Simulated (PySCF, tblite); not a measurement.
# C3H11BrGeSi: geometry, infrared bands and NMR shifts

Wanted: the infrared bands and NMR shifts of C3H11BrGeSi (`C[SiH](C)[CH2][GeH2][Br]`), by calculation.

Programs: tblite 0.8.0 and PySCF 2.14.0, with density-fitted response routines of our own. Each step states its level of theory. These are calculated values for one molecule in the gas phase, unless marked as measured. Atoms are numbered from 0 throughout.

### Step 1. The molecule as given

17 atoms, charge 0, multiplicity 1; geometry from: force field or distance geometry start.

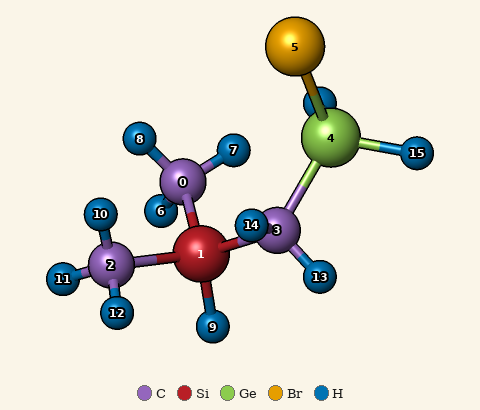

The starting geometry (carbon purple, silicon red, germanium green, bromine amber, hydrogen blue), atoms numbered.

### Step 2. Geometry optimisation with GFN2-xTB

The job: settings as JSON, then the geometry in Å.

```
{"job": {"kind": "relax", "xc": "GFN2-xTB", "basis": "xTB"}, "charge": 0, "multiplicity": 1}
C     -1.048700     1.371900     0.628900
Si    -0.813700    -0.036800    -0.535500
C     -1.636200    -1.546000     0.233700
C      0.935900    -0.483500    -0.873100
Ge     2.272100     0.623800    -0.057800
Br     3.275700    -0.513200     1.709000
H     -2.003200     1.896400     0.367500
H     -0.263600     2.146300     0.576400
H     -1.135700     1.079600     1.701000
H     -1.581400     0.268300    -1.749400
H     -1.080900    -1.878400     1.110700
H     -2.703100    -1.330100     0.466000
H     -1.635200    -2.385900    -0.485000
H      1.155000    -0.540500    -1.965200
H      1.108000    -1.525900    -0.496700
H      3.377700     0.897900    -1.118400
H      1.770300     1.967800     0.477900
```

Command:

```console
$ OMP_NUM_THREADS=1 python probes_run.py task.json out
```

This one command runs all jobs of the session in turn.

What it wrote:

```text
step      E/eV     max force
  0    -538.44118    2.345
  1    -538.63111    0.608
  2    -538.66640    0.396
  3    -538.69132    0.417
  4    -538.71757    0.429
  5    -538.73972    0.481
  6    -538.75845    0.308
  7    -538.76941    0.206
  8    -538.77655    0.225
  9    -538.78252    0.263
 10    -538.78782    0.237
 11    -538.79145    0.146
 12    -538.79367    0.111
 13    -538.79542    0.115
 14    -538.79713    0.116
 15    -538.79872    0.104
 16    -538.80011    0.082
 17    -538.80144    0.106
 18    -538.80285    0.096
 19    -538.80424    0.089
 20    -538.80555    0.106
 21    -538.80695    0.097
 22    -538.80857    0.122
 23    -538.81022    0.115
 24    -538.81174    0.076
 25    -538.81326    0.096
 26    -538.81510    0.102
 27    -538.81742    0.123
 28    -538.81972    0.116
 29    -538.82132    0.094
 30    -538.82244    0.085
 31    -538.82362    0.093
 32    -538.82498    0.107
 33    -538.82634    0.091
 34    -538.82765    0.102
 35    -538.82917    0.105
 36    -538.83126    0.131
 37    -538.83386    0.162
 38    -538.83649    0.146
 39    -538.83873    0.116
 40    -538.84016    0.137
 41    -538.84216    0.211
 42    -538.84485    0.171
 43    -538.85257    0.137
 44    -538.85696    0.185
 45    -538.86147    0.181
 46    -538.86393    0.162
 47    -538.86838    0.303
 48    -538.87326    0.307
 49    -538.88549    0.192
 50    -538.88791    0.110
 51    -538.88976    0.108
 52    -538.89127    0.090
 53    -538.89231    0.085
 54    -538.89329    0.084
 55    -538.89435    0.072
 56    -538.89565    0.082
 57    -538.89708    0.084
 58    -538.89856    0.093
 59    -538.89992    0.081
 60    -538.90103    0.069
 61    -538.90182    0.079
 62    -538.90233    0.063
 63    -538.90267    0.056
 64    -538.90300    0.049
 65    -538.90338    0.067
 66    -538.90375    0.060
 67    -538.90405    0.060
 68    -538.90426    0.038
 69    -538.90439    0.027
 70    -538.90450    0.033
 71    -538.90463    0.037
 72    -538.90481    0.042
 73    -538.90503    0.043
 74    -538.90528    0.044
 75    -538.90559    0.065
 76    -538.90600    0.075
 77    -538.90648    0.065
 78    -538.90689    0.047
 79    -538.90714    0.037
 80    -538.90730    0.034
 81    -538.90748    0.036
 82    -538.90774    0.057
 83    -538.90811    0.068
 84    -538.90858    0.077
 85    -538.90911    0.063
 86    -538.90959    0.062
 87    -538.90999    0.056
 88    -538.91041    0.057
 89    -538.91094    0.059
 90    -538.91167    0.062
 91    -538.91218    0.061
 92    -538.91284    0.056
 93    -538.91356    0.067
 94    -538.91456    0.068
 95    -538.91538    0.090
 96    -538.91581    0.091
 97    -538.91631    0.054
 98    -538.91654    0.044
 99    -538.91672    0.042
100    -538.91702    0.051
101    -538.91743    0.061
102    -538.91795    0.067
103    -538.91843    0.050
104    -538.91882    0.037
105    -538.91909    0.035
106    -538.91926    0.034
107    -538.91948    0.035
108    -538.91999    0.062
109    -538.92063    0.070
110    -538.92130    0.056
111    -538.92178    0.065
112    -538.92217    0.055
113    -538.92258    0.057
114    -538.92303    0.047
115    -538.92353    0.045
116    -538.92406    0.053
117    -538.92472    0.071
118    -538.92552    0.068
119    -538.92646    0.113
120    -538.92687    0.091
121    -538.92811    0.044
122    -538.92889    0.058
123    -538.92946    0.051
124    -538.92974    0.036
125    -538.93006    0.032
126    -538.93024    0.034
127    -538.93063    0.039
128    -538.93110    0.047
129    -538.93163    0.043
130    -538.93205    0.041
131    -538.93227    0.054
132    -538.93242    0.032
133    -538.93262    0.027
134    -538.93328    0.051
135    -538.93381    0.054
136    -538.93461    0.065
137    -538.93538    0.055
138    -538.93640    0.059
139    -538.93754    0.072
140    -538.93863    0.083
141    -538.93945    0.081
142    -538.94018    0.057
143    -538.94089    0.043
144    -538.94149    0.048
145    -538.94184    0.076
146    -538.94223    0.065
147    -538.94250    0.049
148    -538.94292    0.056
149    -538.94323    0.057
150    -538.94364    0.040
151    -538.94399    0.041
152    -538.94419    0.039
153    -538.94444    0.040
154    -538.94475    0.039
155    -538.94506    0.045
156    -538.94536    0.042
157    -538.94565    0.034
158    -538.94585    0.022
159    -538.94598    0.021
160    -538.94609    0.027
161    -538.94619    0.025
162    -538.94625    0.017
163    -538.94629    0.016
164    -538.94632    0.018
165    -538.94636    0.016
166    -538.94639    0.011
167    -538.94640    0.008
```

Relaxation path: (not every step is listed)

```tsv
step	energy from step 0 (eV)	largest force (eV/Å)
0	0.0000	2.3454
1	-0.1899	0.6078
2	-0.2252	0.3960
3	-0.2501	0.4173
4	-0.2764	0.4295
5	-0.2985	0.4813
6	-0.3173	0.3081
7	-0.3282	0.2063
8	-0.3354	0.2245
23	-0.3690	0.1145
38	-0.3953	0.1464
53	-0.4511	0.0854
68	-0.4631	0.0381
83	-0.4669	0.0683
98	-0.4754	0.0444
113	-0.4814	0.0575
128	-0.4899	0.0471
143	-0.4997	0.0430
158	-0.5047	0.0217
162	-0.5051	0.0169
163	-0.5051	0.0164
164	-0.5051	0.0184
165	-0.5052	0.0162
166	-0.5052	0.0110
167	-0.5052	0.0078
```

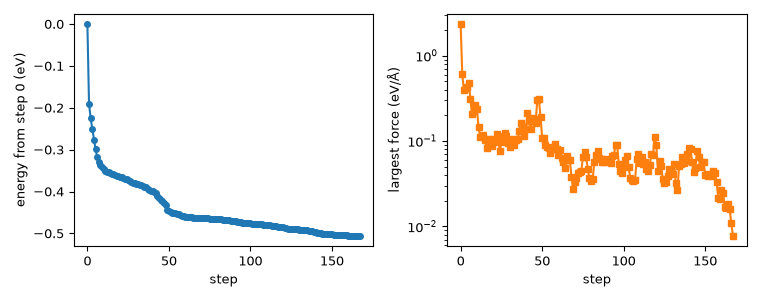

Energy and force, step by step.

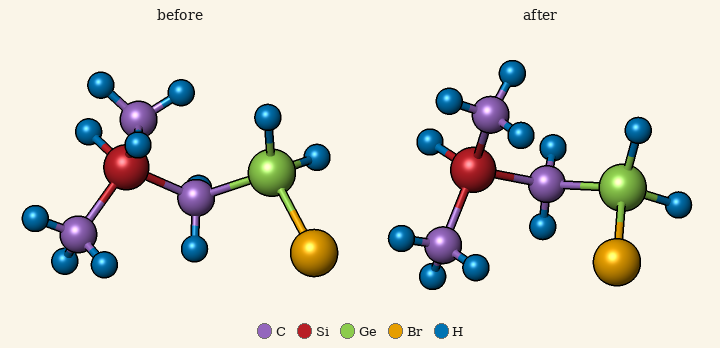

Before and after, at one scale.

Distances of close pairs at the start and the end, largest changes first:

```tsv
bond	before (Å)	after (Å)	change (Å)
Si1–C3	1.837	1.919	+0.082
C0–Si1	1.843	1.900	+0.058
C3–Ge4	1.917	1.968	+0.050
Ge4–Br5	2.328	2.281	-0.047
Ge4–H15	1.556	1.521	-0.035
C0–H6	1.120	1.085	-0.035
C3–H14	1.122	1.091	-0.031
C2–H11	1.113	1.086	-0.027
```

The end geometry stands in the next job.

### Step 3. Vibrational analysis with GFN2-xTB

The job: settings as JSON, then the geometry in Å.

```
{"job": {"kind": "ir", "xc": "GFN2-xTB", "basis": "xTB"}, "charge": 0, "multiplicity": 1}
C     -1.102067     1.506578     0.501235
Si    -0.958752    -0.062923    -0.560848
C     -1.394062    -1.614613     0.441668
C      0.845625    -0.206511    -1.199613
Ge     2.256525     0.372811     0.043389
Br     2.151581    -0.807880     1.992287
H     -2.130164     1.693428     0.794737
H     -0.750684     2.382255    -0.038805
H     -0.513177     1.419157     1.412573
H     -1.806060     0.052175    -1.763110
H     -0.731948    -1.746398     1.293984
H     -2.410189    -1.557561     0.819674
H     -1.323864    -2.510338    -0.169333
H      0.958475     0.395174    -2.099999
H      1.049186    -1.239412    -1.484453
H      3.664908     0.113300    -0.470079
H      2.187669     1.822787     0.476782
```

What it wrote:

```text
mode    cm-1     km/mol
  1      30.8      1.77
  2      64.2      2.42
  3      88.3      0.97
  4     121.7      0.74
  5     126.0      3.58
  6     144.7      0.17
  7     175.6      1.53
  8     181.5      1.98
  9     245.5      9.48
 10     289.6      7.14
 11     408.2     39.05
 12     522.6      8.69
 13     587.1      6.14
 14     602.6     58.12
 15     631.2    164.64
 16     661.3     43.95
 17     681.7     46.17
 18     705.7    401.12
 19     750.1     54.25
 20     759.9     13.00
 21     799.0      1.29
 22     825.2    225.93
 23     833.3    296.71
 24     836.8    190.49
 25     860.4    182.21
 26    1006.2      8.27
 27    1107.3     65.76
 28    1369.9     21.09
 29    1375.4     17.42
 30    1430.8      0.39
 31    1470.4      1.68
 32    1475.7      1.79
 33    1479.2      0.14
 34    1485.2      1.34
 35    1824.7    290.00
 36    1902.7    427.50
 37    2162.0    460.95
 38    2959.0     31.44
 39    2979.3     20.71
 40    3008.7     33.45
 41    3024.9     19.90
 42    3031.0     19.05
 43    3035.4     15.60
 44    3045.8      5.49
 45    3050.1     38.96
```

The strongest bands and the atoms that carry them (share of the mass-weighted mode):

```tsv
cm⁻¹	km/mol	atoms
706	401.1	H16 23 %, H9 20 %, H15 18 %, C3 16 %
825	225.9	H16 42 %, H15 38 %
833	296.7	H7 22 %, Si1 22 %, H12 12 %, C0 10 %
837	190.5	H10 23 %, H8 20 %, H12 14 %
860	182.2	H11 20 %, Si1 17 %, H6 14 %
1825	290.0	H15 77 %, H16 22 %
1903	427.5	H16 77 %, H15 22 %
2162	460.9	H9 97 %
```

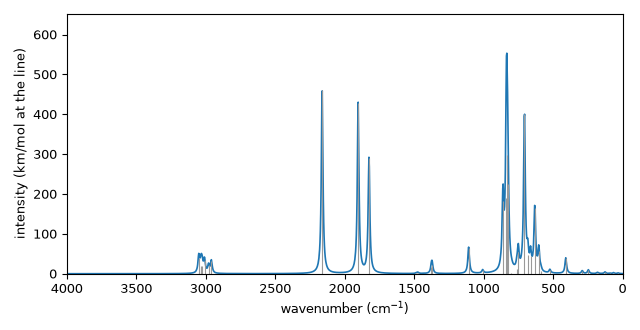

The infrared spectrum from these modes, unscaled. Lines are broadened to a width of 14 cm⁻¹ (Lorentzian).

### Step 4. Nuclear shieldings: PBE0/pcSseg-1

The job, as its differences from that of step 3:

```diff
@@ -1,2 +1,2 @@
-{"job": {"kind": "ir", "xc": "GFN2-xTB", "basis": "xTB"}, "charge": 0, "multiplicity": 1}
+{"job": {"kind": "nmr", "xc": "PBE0", "basis": "pcSseg-1"}, "charge": 0, "multiplicity": 1}
 C     -1.102067     1.506578     0.501235
```

Level: GIAO PBE0/pcSseg-1 NMR shielding, non-relativistic, gas phase.

What it wrote:

```text
coarse grid: 63896 points
cycle   1  E = -5060.1955295734  dE = -1.678e+00  |g| = 1.190e+00  |ddm| = 3.771e+00
cycle   2  E = -5060.1584616098  dE =  3.707e-02  |g| = 1.084e+00  |ddm| = 1.212e+00
cycle   3  E = -5060.3057830964  dE = -1.473e-01  |g| = 1.808e-01  |ddm| = 8.042e-01
cycle   4  E = -5060.3103454975  dE = -4.562e-03  |g| = 3.973e-02  |ddm| = 1.460e-01
cycle   5  E = -5060.3105725783  dE = -2.271e-04  |g| = 9.663e-03  |ddm| = 3.714e-02
cycle   6  E = -5060.3105968976  dE = -2.432e-05  |g| = 1.731e-03  |ddm| = 9.742e-03
cycle   7  E = -5060.3105974127  dE = -5.152e-07  |g| = 6.313e-04  |ddm| = 2.427e-03
final grid: 130760 points
cycle   8  E = -5060.3106089270  dE = -1.938e-08  |g| = 9.182e-04  |ddm| = 2.823e-03
cycle   9  E = -5060.3106087957  dE =  1.313e-07  |g| = 1.244e-03  |ddm| = 2.263e-03
cycle  10  E = -5060.3106091084  dE = -3.127e-07  |g| = 7.119e-05  |ddm| = 1.225e-03
cycle  11  E = -5060.3106091095  dE = -1.054e-09  |g| = 1.161e-05  |ddm| = 7.676e-05
cycle  12  E = -5060.3106091095  dE = -2.728e-11  |g| = 3.884e-06  |ddm| = 1.705e-05
converged SCF energy = -5060.3106091095

GIAO shielding tensors (ppm)
atom      isotropic    diamagn.    paramagn.     s11        s22        s33       span
  0 C      189.631     254.910     -65.279    186.246    189.512    193.134      6.888
  1 Si     367.071     880.612    -513.541    339.319    373.886    388.008     48.688
  2 C      187.896     253.646     -65.750    183.775    186.471    193.443      9.668
  3 C      182.388     257.516     -75.128    174.639    182.152    190.373     15.734
  4 Ge    1371.504    2753.985   -1382.480   1212.700   1393.357   1508.456    295.756
  5 Br    2807.378    3125.558    -318.180   2683.411   2787.849   2950.872    267.462
  6 H       31.490      30.205       1.285     26.621     27.861     39.988     13.367
  7 H       31.538      31.608      -0.070     26.710     29.514     38.390     11.680
  8 H       31.198      32.916      -1.718     25.738     31.429     36.427     10.689
  9 H       26.996      29.633      -2.637     23.557     24.384     33.048      9.490
 10 H       30.879      32.284      -1.404     24.281     30.587     37.770     13.489
 11 H       31.592      29.908       1.684     26.779     28.107     39.890     13.111
 12 H       31.535      30.449       1.086     27.163     28.473     38.970     11.807
 13 H       31.533      31.405       0.128     25.511     28.413     40.674     15.163
 14 H       31.139      31.955      -0.816     26.732     28.600     38.085     11.353
 15 H       26.142      27.218      -1.076     18.041     21.560     38.825     20.784
 16 H       26.279      28.726      -2.447     20.427     21.092     37.318     16.891
```

It took 1.9 min on 1 thread of Intel Xeon at 2.50GHz, shared host; peak memory 1.1 GiB.

The references, computed at this level on geometries of the same kind, shield at (ppm): ¹H TMS 31.72, ¹³C TMS 186.9, ²⁹Si TMS 349.2, ⁷³Ge GeMe4 1331, ⁷⁹Br HBr 2622. Their shielding less the atom's gives the shift. The references are single molecules in the gas phase. Atoms listed in one row are averaged.

```tsv
atoms	environment	σ (ppm)	δ (ppm)
C3	sp3 CH2 bonded to Ge and Si	182.4	4.5
C0, C2	methyl carbon bonded to Si	188.8	-1.8
H15, H16	hydrogen on a germanium bonded to C, Br	26.21	5.51
H9	hydrogen on a silicon bonded to 3 C	27.00	4.72
H13, H14	hydrogen on an sp3 CH2 bonded to Ge and Si	31.34	0.38
H6, H7, H8, H10, H11, H12	hydrogen on a methyl carbon bonded to Si	31.37	0.34
Si1	silicon bonded to 3 C, H	367.1	-17.9
Ge4	germanium bonded to C, Br, 2 H	1372	-41
Br5	bromine bonded to Ge	2807	-185
```

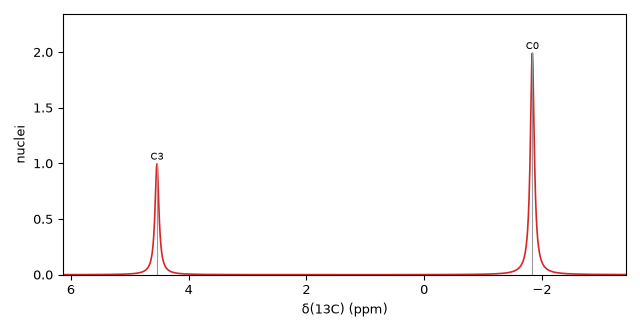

¹³C lines at the computed shifts, without couplings. Lines are broadened to a width of 0.08 ppm (Lorentzian).

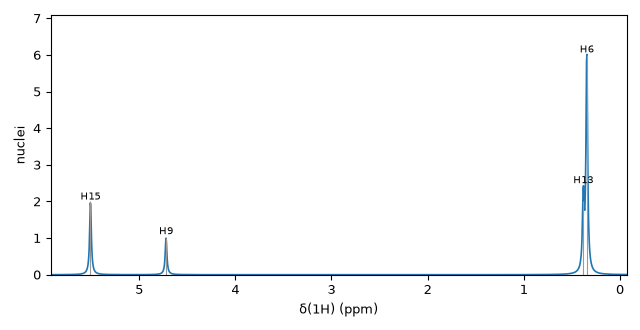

¹H lines at the computed shifts, without couplings. Lines are broadened to a width of 0.02 ppm (Lorentzian).

The run also stored atomic charges by several schemes (e):

```tsv
atoms	Mulliken	IAO	Hirshfeld	ESP fit
C0, C2	-0.63	-0.72	-0.22	-0.65
Si1	0.82	0.93	0.38	0.80
C3	-0.81	-0.79	-0.24	-0.45
Ge4	0.48	0.62	0.34	0.27
Br5	-0.38	-0.28	-0.13	-0.20
```

ESP fit charges:

C0 -0.59; Si1 0.80; C2 -0.71; C3 -0.45; Ge4 0.27; Br5 -0.20; H6 0.14; H7 0.13; H8 0.12; H9 -0.21; H10 0.18; H11 0.17; H12 0.16; H13 0.13; H14 0.12; H15 -0.04; H16 -0.03

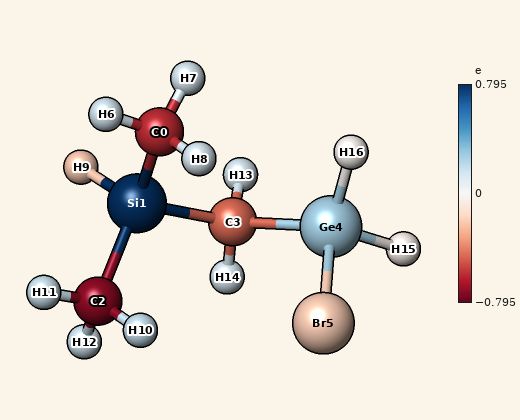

ESP fit charges, as colours on the atoms.

Mayer bond orders: C0–Si1 0.96, Si1–C2 0.98, Si1–C3 0.84, C3–Ge4 0.98, Ge4–Br5 0.90.

### Step 5. Outcome

| quantity | value |
| --- | --- |
| strongest single infrared mode (GFN2-xTB) | 2162 cm⁻¹, 461 km/mol |
| zero-point energy (GFN2-xTB) | 77.4 kcal/mol |
| ¹³C shifts against TMS (PBE0/pcSseg-1, means over atoms taken as alike) | 4.5, -1.8 ppm |
| ¹H shifts against TMS (PBE0/pcSseg-1, means over atoms taken as alike) | 5.51, 4.72, 0.38, 0.34 ppm |
| ²⁹Si shifts against TMS (PBE0/pcSseg-1) | -17.9 ppm |
| ⁷³Ge shifts against GeMe4 (PBE0/pcSseg-1) | -41 ppm |
| ⁷⁹Br shifts against HBr (PBE0/pcSseg-1) | -185 ppm |

In words: Relaxing lowered the energy by 0.505 eV in 167 steps; the close pair that moved most is Si1–C3, from 1.837 to 1.919 Å. No mode is imaginary among the 45: a minimum at this level. The strongest single mode, at 2162 cm⁻¹, moves mainly H9. GFN2-xTB is a fitted tight-binding method: band positions and strengths are rough. Its intensities can rank the bands wrongly. At PBE0/pcSseg-1: The largest span, 296 ppm, is at Ge4, where the paramagnetic term is -1382 ppm. Spin-orbit coupling is left out, which matters for shieldings and couplings at and beside the heavy atoms.
